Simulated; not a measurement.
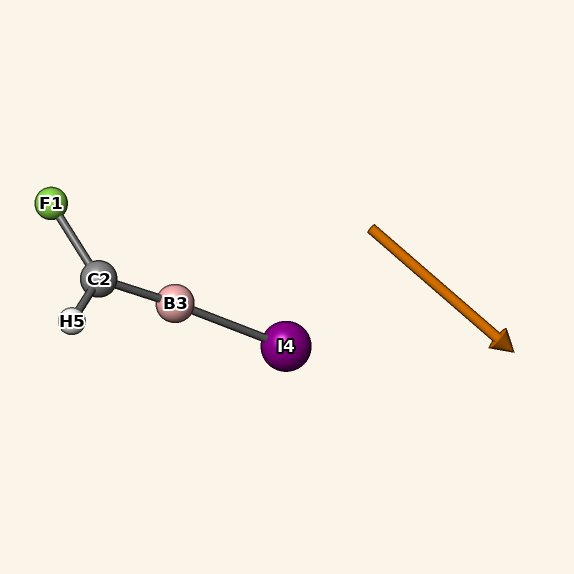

The arrow beside the molecule shows the direction of the dipole moment, from the negative to the positive end (its length means nothing). The computed structure is the end point of a PBE0-D4/def2-TZVP optimisation. No frequency run is at hand to confirm it as a minimum. Level of theory: RKS PBE0-D4/def2-TZVP, core potentials on I.

**Estimate the dipole moment.**

2.36 D; it points from the side of F1 to the side of I4 (the outermost atoms at the two ends).

Run time: the PBE0-D4/def2-TZVP run behind this (5 atoms in its input) took 31 s on 2 threads of Arm Neoverse V2. The host was shared with other jobs. The program was a development build.
